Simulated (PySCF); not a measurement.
## Run report: SiCl₃, single-point calculation

SiCl₃, multiplicity 4, computed with B3LYP/6-31G*, UKS (PySCF 2.14.0).

The geometry is that of the parent species in another charge or spin state. The geometry comes from this level: PBE0-D4/def2-TZVP.

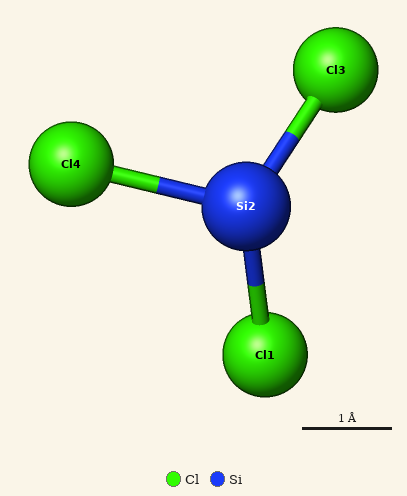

Figure 1. The structure as given in the input (ball-and-stick view, seen at a tilt; atoms are numbered from 1 in the order of the input). Bond lengths as drawn: Cl–Si 2.04 Å.

**Input file (job.py)**
```python
from pyscf import gto, dft

mol = gto.M(
    atom='geometry.xyz',
    spin=3,
    verbose=3,
    charge=0,
    max_memory=1860,
    basis='6-31g*',
)

mf = dft.UKS(mol)
mf.xc = 'b3lyp'
mf.conv_tol = 1e-10
mf.grids.level = 5
mf.kernel()
if not mf.converged:
    mf = mf.newton().run(mf.mo_coeff, mf.mo_occ)

etot = mf.e_tot
print('E(%s) = %.9f' % ('B3LYP', etot))
```

**File geometry.xyz**
```
4
Cl3Si
Cl    -1.524800    -0.591600     1.030100
Si     0.116100     0.389400     0.310600
Cl     1.694700    -0.903800     0.219000
Cl    -0.286000     1.105900    -1.559700
```

Run as:
```bash
OMP_NUM_THREADS=1 python job.py
```

**What the program printed**
```
[file] SyntaxWarning: invalid escape sequence '\W'
  S = {(paw_set(r)[0], bool(re.search(r"spin_orbit\W+true|paw_fr", str((r.get("files") or {}).get("input") or "")) or re.search("(?i)spin.orbit\W+(value\W+)?(true|yes)|value\W+spin-orbit", json.dumps(r.get("inputs"), default=str)))) for r in records}

WARN: HOMO -0.0136026546196442 >= LUMO -0.362013511492246

WARN: HOMO -0.057854869434004 >= LUMO -0.273962704668791

WARN: HOMO -0.0518209415977258 >= LUMO -0.289482158252517

WARN: HOMO -0.0581005718476713 >= LUMO -0.290966339375468

WARN: HOMO -0.0560884691452033 >= LUMO -0.288675991258226

WARN: HOMO -0.0560697012978322 >= LUMO -0.2886138759063

WARN: HOMO -0.0561731686841538 >= LUMO -0.288638119016926

WARN: HOMO -0.0561534299607649 >= LUMO -0.288622756046055

WARN: HOMO -0.0561556170552204 >= LUMO -0.288620704558629

WARN: HOMO -0.056156721119698 >= LUMO -0.28862052276068

WARN: HOMO -0.0561567673011198 >= LUMO -0.288621027366578

WARN: HOMO -0.0561568181787413 >= LUMO -0.288621079331539

WARN: HOMO -0.0561575733365296 >= LUMO -0.288619315047872

WARN: HOMO -0.056159955254135 >= LUMO -0.288619264922814

WARN: HOMO -0.0561604816391277 >= LUMO -0.288621642771963

WARN: HOMO -0.0561582562555998 >= LUMO -0.288620978032054

WARN: HOMO -0.0561592270646616 >= LUMO -0.288621599661816

WARN: HOMO -0.0561585308210444 >= LUMO -0.288622008086224

WARN: HOMO -0.0561590658668594 >= LUMO -0.288621510347077

WARN: HOMO -0.0561594304997746 >= LUMO -0.288621269282441

WARN: HOMO -0.0561592663349904 >= LUMO -0.288621555908191

converged SCF energy = -1669.88946407146  <S^2> = 3.7554168  2S+1 = 4.0027075
E(B3LYP) = -1669.889464071
```

**Results in brief**

- outcome: converged
- total energy: −1669.889464 hartree
- basis functions: 72
- ⟨S²⟩: 3.755
- dipole moment: 0.73 D
- hardware: 1 thread of Arm Neoverse V1, 24 GiB of memory available, shared host
- wall time: 37 s
- peak memory: 0.39 GiB
